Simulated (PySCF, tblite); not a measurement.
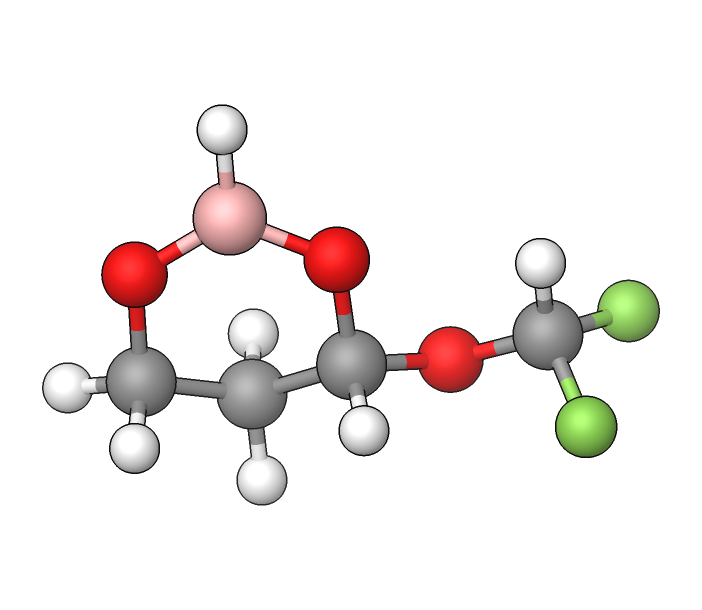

Every bond is drawn as one stick, whatever its order. Colours: fluorine green, carbon grey, oxygen red, boron pink, hydrogen white.

The computed structure is the end point of a GFN2-xTB optimisation. A GFN2-xTB frequency run at this geometry shows a minimum.

Describe the molecule.

Formula C4H7BF2O3. Its SMILES string is `FC(F)O[C@@H]1CCOBO1`. Independent rings (smallest set): 1 of 6 members. Among its groups: ether, C–F bond, B–H bond. The point group is C1. Coordination: 4 C tetrahedral; 3 O bent; 1 B trigonal planar.

More results for the same structure follow; atom numbers are the same in all pictures, views and colours differ.

**Geometry**

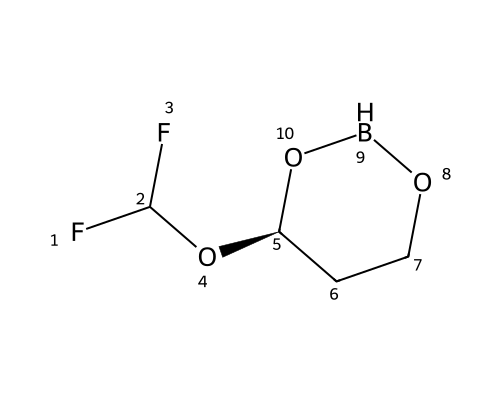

Skeletal drawing with numbered atoms; wedges and dashes mark any stereocentres. The configuration is that of a computed structure (GFN2-xTB).

**Give the R/S and E/Z labels.**

C5: R.

**Ring current**

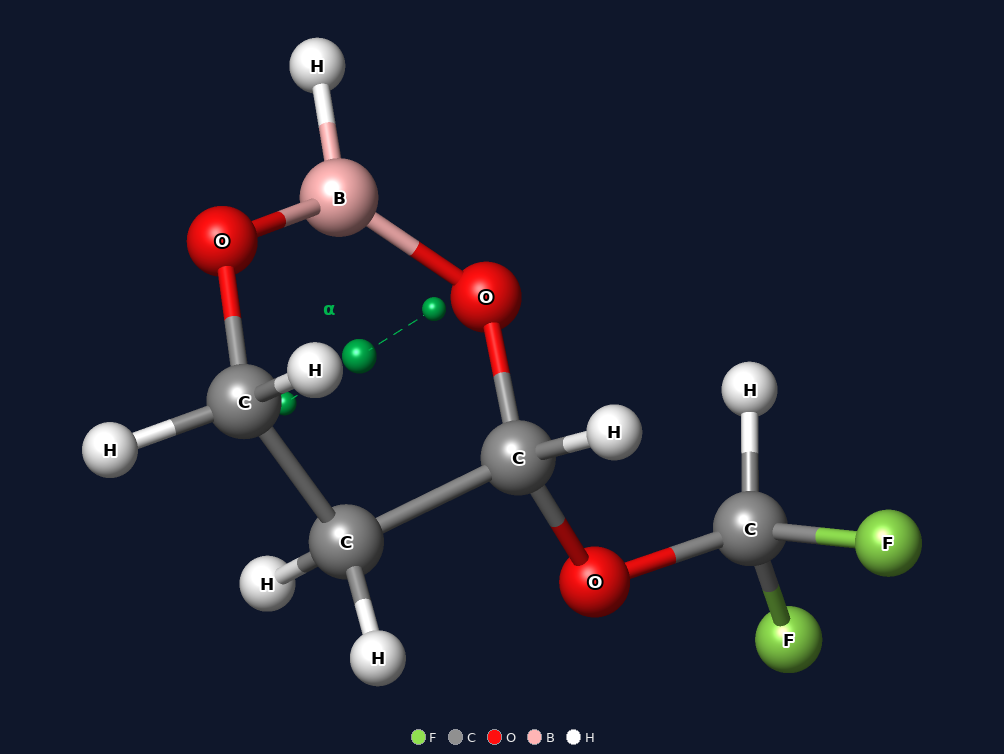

The small points mark where nucleus-independent chemical shifts (NICS) were computed: at the centre of each lettered ring and 1 Å above and below it. A GFN2-xTB frequency run at this geometry shows a minimum. Properties computed with GIAO PBE0/pcSseg-1 NMR shielding, non-relativistic, gas phase (PySCF 2.14.0).

Give NICS(0), NICS(1) and the out-of-plane component NICS(1)zz for each ring (means of the two sides).

| ring | members | NICS(0) | NICS(1) | NICS(1)zz |
| --- | --- | --- | --- | --- |
| α | C3BO2 | −2.1 | −1.8 | 0.8 |

Values in ppm.

**What do the values say about the ring currents?**

Ring α: weak, as in a non-aromatic ring. NICS is one index among several.

**NMR shielding**

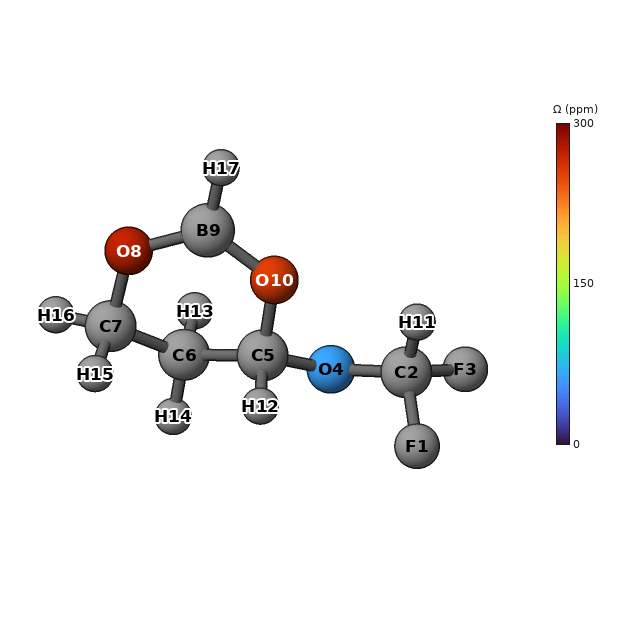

The O atoms are coloured by the span of their shielding tensor. A GFN2-xTB frequency run at this geometry shows a minimum. Properties computed with GIAO PBE0/pcSseg-1 NMR shielding, non-relativistic, gas phase (PySCF 2.14.0). Principal shieldings σ11 ≤ σ22 ≤ σ33, span Ω = σ33 − σ11, skew κ = 3(σiso − σ22)/Ω.

Give the shielding tensors of the O atoms.

```json
{"atom": "O4", "σ11": "147.1", "σ22": "167.0", "σ33": "210.5", "σiso": "174.9", "Ω": "63.4", "κ": "0.37"}
{"atom": "O8", "σ11": "76.4", "σ22": "195.1", "σ33": "347.7", "σiso": "206.4", "Ω": "271.3", "κ": "0.12"}
{"atom": "O10", "σ11": "49.5", "σ22": "161.2", "σ33": "304.6", "σiso": "171.8", "Ω": "255.2", "κ": "0.12"}
```

Shieldings and span in ppm.

**Electronic properties**

A GFN2-xTB frequency run at this geometry shows a minimum. Level of theory: PBE0/pcSseg-1, gas phase (PySCF 2.14.0).

Predict the main results.

- dipole moment: 2.84 D
- HOMO energy (Kohn–Sham orbital): −9.04 eV
- LUMO energy (Kohn–Sham orbital): 0.43 eV
- HOMO–LUMO gap: 9.46 eV

**Quadrupole coupling**

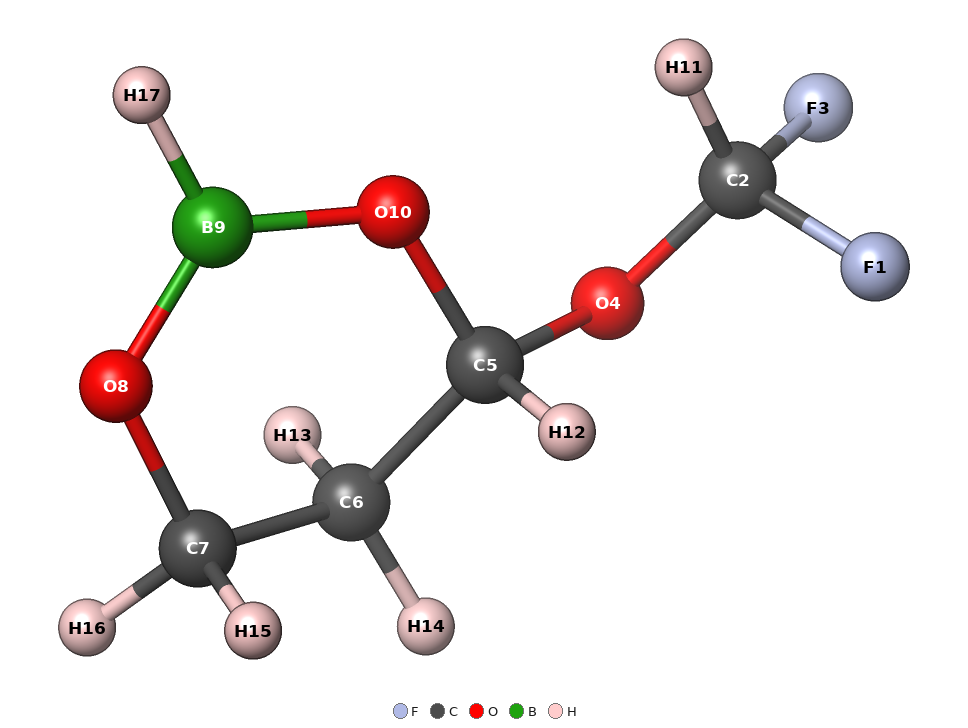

A GFN2-xTB frequency run at this geometry shows a minimum. Electric field gradients from the ground-state density, PBE0/pcSseg-1 (PySCF 2.14.0), non-relativistic apart from any core potentials.

Give the largest field-gradient component, the quadrupole coupling constant and the asymmetry for 17O at O4 (Q = −25.6 mb), 17O at O8 (Q = −25.6 mb), 11B at B9 (Q = 40.59 mb), 17O at O10 (Q = −25.6 mb).

| atom | V_zz (a.u.) | e²qQ/h (MHz) | η |
| --- | --- | --- | --- |
| O4 | 1.868 | −11.24 | 0.91 |
| O8 | 1.526 | −9.18 | 0.04 |
| B9 | 0.354 | 3.38 | 0.54 |
| O10 | 1.495 | −8.99 | 0.17 |

The geometry is semi-empirical. Around B such bond lengths and angles can be off by a tenth of an ångström or more and by several degrees, and values that hang on the shape move with them.

Wall times with 17 atoms in the input: PBE0/pcSseg-1 NMR shielding in PySCF, 66 s, on one thread of Arm Neoverse N1. Time covers all that its run computed. The hosts were shared with other jobs, which can slow a run.
